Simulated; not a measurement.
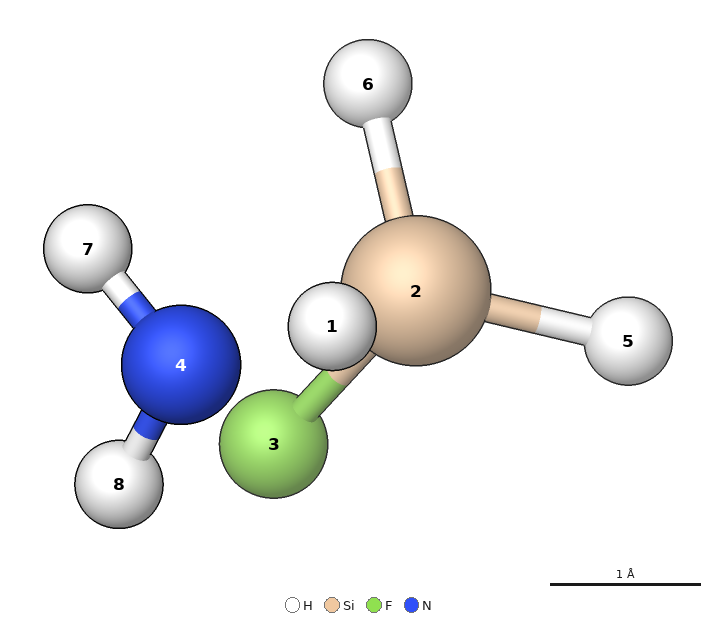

Figure made from data computed with an electronic-structure code.

State: neutral, doublet. Geometry: start.

Give the bond lengths.

```tsv
bond	length (Å)
Si2–F3	1.631
Si2–H5	1.495
Si2–H6	1.495
N4–H7	1.028
N4–H8	1.029
```

Cost: the PBE0-D4/def2-SVP run behind this (8 atoms in its input) needed 16 s (wall time) on 4 threads of Intel Xeon 6975P-C. The host was shared, so the time is rough. The program was a development build.
